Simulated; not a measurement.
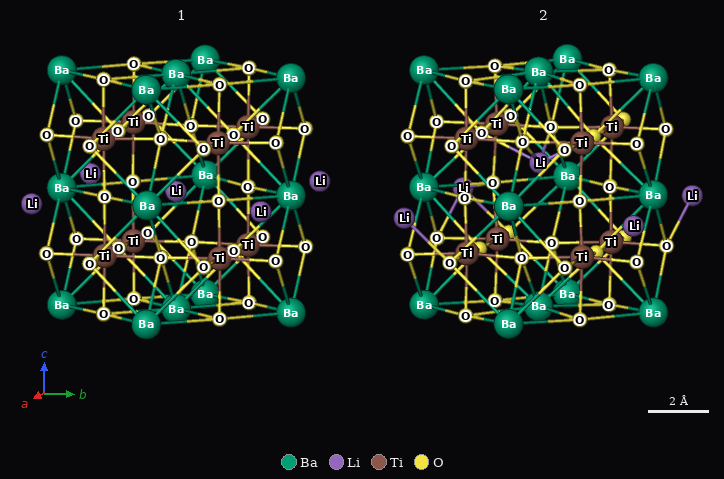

Two geometries of a defect cell of composition Ba₆Li₂Ti₈O₂₄, drawn at one scale. One is the start of a relaxation, the other its converged end. Style: ball-and-stick. Shown: the atoms within 5.8 Å of the atom that moves most (axes of the cell of the calculation (origin shifted)), slightly off an axis.

Computed with DFT, PBEsol, PAW, plane waves. Set-up: plane-wave cutoff 420 eV; k-point mesh 1 × 1 × 1; mesh shifted by (0.25, 0.25, 0.25); collinear spin; atoms relaxed in a fixed cell; force threshold 0.03 eV/Å; at most 80 steps.

> Which of the two is the end point?

Structure 2 is the relaxed one. The energy falls by 0.919 eV per cell of the calculation in 19 geometry steps. Largest force component: 1.4 eV/Å at the start, 0.026 eV/Å at the end. The largest move is that of a Li atom, 0.98 Å roughly along +c. By element the largest moves are Li 0.98 Å, O 0.17 Å, Ti 0.13 Å, Ba 0.09 Å. The lattice vectors keep their values. Some distances before and after: Ba–Li 3.972 → 3.079 Å, Li–O 2.838 → 2.061 Å, Li–O 2.777 → 2.018 Å, Li–O 2.808 → 2.061 Å. New bonds form: Li–O (2.77 → 2.17 Å), Li–O (2.78 → 2.02 Å), Li–O (2.78 → 2.25 Å), Li–O (2.80 → 2.17 Å). Among the angles between lasting bonds that change: Ti–O–Ti 178.5° → 163.6°, O–Ti–O 176.8° → 166.3°, O–Ti–O 179.3° → 169.5°. Cost: 2.9 min on 7 threads of Arm Neoverse-V2, peak memory 1.6 GiB.

Limits of the set-up: the periodic images lie only 7.9 Å apart, so the values are limited by the cell's size.
